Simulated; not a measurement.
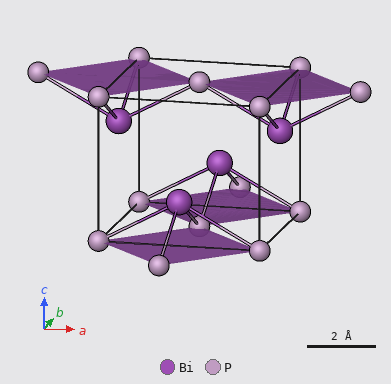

Polyhedral drawing of the structure, looking slightly off an axis. The parallelepiped is the conventional unit cell. Some atoms of the next cells are drawn as well.

BiP, space group P4/nmm (No. 129), a = 4.929 Å, b = 4.929 Å, c = 4.407 Å, α = 90.00°, β = 90.00°, γ = 90.00°. Origin of the cell: a structure type filled with these elements by a generator (whether the compound takes this form wasn't checked). Earlier steps of the study, as a rule a relaxation of our own, may have changed the cell and positions, so they can lie some per cent off the listed ones. It was the input of a calculation with the program.

This one geometry was computed with an electronic-structure code (DFT, plane waves, PAW) at four levels of theory: PBEsol, PBE with spin-orbit coupling, r2SCAN and LDA.

Which level gives the highest pressure at this volume, and what does that say about its equilibrium volume?

Highest: PBE with spin-orbit coupling (0.7 GPa), which points to the largest equilibrium volume. Lowest, with the smallest volume: LDA (-3.8 GPa). Levels within 0.5 GPa of each other can't be told apart.

How does the band gap change with the level of theory?

All levels give a metal, though semilocal functionals underestimate gaps and can close a small one.

Collect the results in a table.

| level | cutoff (eV) | k-mesh of the run's cell | gap (eV) | pressure (GPa) |
| --- | --- | --- | --- | --- |
| PBEsol | 420 | 8×8×8 | metal | -2.7 |
| PBE with spin-orbit coupling | 420 | 8×8×8 | metal | 0.7 |
| r2SCAN | 500 | 8×8×8 | metal | -0.9 |
| LDA | 420 | 8×8×8 | metal | -3.8 |

Gaps are taken on the k-mesh, the band path or extra points of each run.

Wall-clock times with 4 atoms in the input: LDA single point, 5.4 s; PBEsol single point, 5.4 s; r2SCAN single point, 14 s; PBE single point with spin-orbit coupling, 41 s. They ran on 2 threads of Arm Neoverse V2. Launch command: `dft run input.yaml --threads 2 --pin off --max-ram 2662MiB --backend cpu --events-out ev --progress --plain --runs-dir out`. Each time covers all that its run computed. The hosts were shared with other jobs. The program was a development build.
